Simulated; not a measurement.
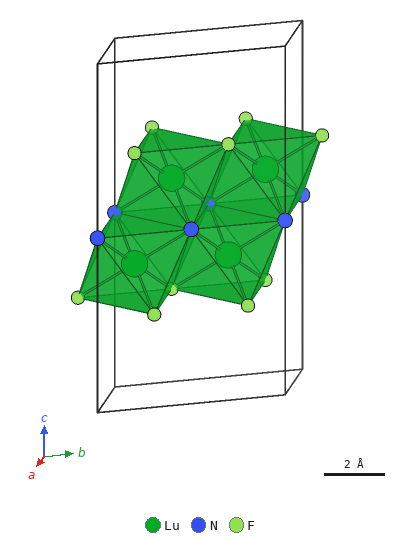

*The structure as given in the input (polyhedral view of the 1 × 2 repeat of the cell, with the vacuum cut short, seen slightly off an axis; polyhedra are completed across the faces of the cell). An atom can appear more than once, as a periodic image.*

Single-point calculation, with input and output: Lu2NF2

System: Lu2NF2 (slab, 5 atoms in the cell).
Method: DFT, PBE, dispersion d3bj, plane waves, PAW, spin-orbit coupling.

## Input
```yaml
crystal:
  lattice:
    - [3.34580105, 0.0, 0.0]
    - [-1.672900525, 2.8975487053, 0.0]
    - [0.0, 0.0, 34.0]
  atoms:
    - { symbol: lu, position: [0.3333333333, 0.6666666667, 0.5378571062] }
    - { symbol: Lu, position: [0.6666666667, 0.3333333333, 0.4621428938] }
    - { symbol: "N", position: [0.0, 0.0, 0.5] }
    - { symbol: F, position: [0.6666666667, 0.3333333333, 0.5752222214] }
    - { symbol: F, position: [0.3333333333, 0.6666666667, 0.4247777786] }
  periodic: [true, true, false]
basis:
  ecutwfc: 420
kpoints:
  mp_grid: { grid: [12, 12, 1] }
hamiltonian:
  xc: pbe
  dispersion: d3bj
scf:
  occupations: { method: gaussian, width: 0.1 }
  max_iter: 75
output:
  forces: true
  eigenvalues: true
  stress: true
magnetization:
  noncollinear: true
  spin_orbit: true
```

Machine: 4 threads of Arm Neoverse V2, 24 GiB of memory available, shared host.

Launched with:
```bash
dft run input.yaml --threads 4 --pin off --max-ram 10240MiB --backend cpu --events-out ev --progress --plain --runs-dir out
```

## Log
```
Error: YAML parse error: error: line 7 column 17: `lu` is not an element symbol (H … Og, case-exact)
 --> <input>:7:17
  |
5 |     - [0.0, 0.0, 34.0]
6 |   atoms:
7 |     - { symbol: lu, position: [0.3333333333, 0.6666666667, 0.5378571062] }
  |                 ^ `lu` is not an element symbol (H … Og, case-exact)
8 |     - { symbol: Lu, position: [0.6666666667, 0.3333333333, 0.4621428938] }
9 |     - { symbol: "N", position: [0.0, 0.0, 0.5] }
  |
```

## What the run reported

| quantity | value |
| --- | --- |
| outcome | refused by the program |

## What went wrong

The input was spoiled on purpose: an unknown element (`crystal.atoms[0].symbol`). The program refused the input: “YAML parse error: error: line 7 column 17: `lu` is not an element symbol (H … Og, case-exact) --> <input>:7:17 | 5 | - [0.0, 0.0, 34.0] 6 | atoms: 7 | - { symbol: lu, position: [0.3333333333, 0.6666666667, 0.5378571062] } | ^ `lu` is not an element symbol (H … Og, case-exact) 8 | - { symbol: Lu, position: …”

Time and hardware: the run behind this (5 atoms in its input) lasted 0.02 s of wall time on 4 threads of Arm Neoverse V2. The machine was shared, so the time is rough. The program was a development build.
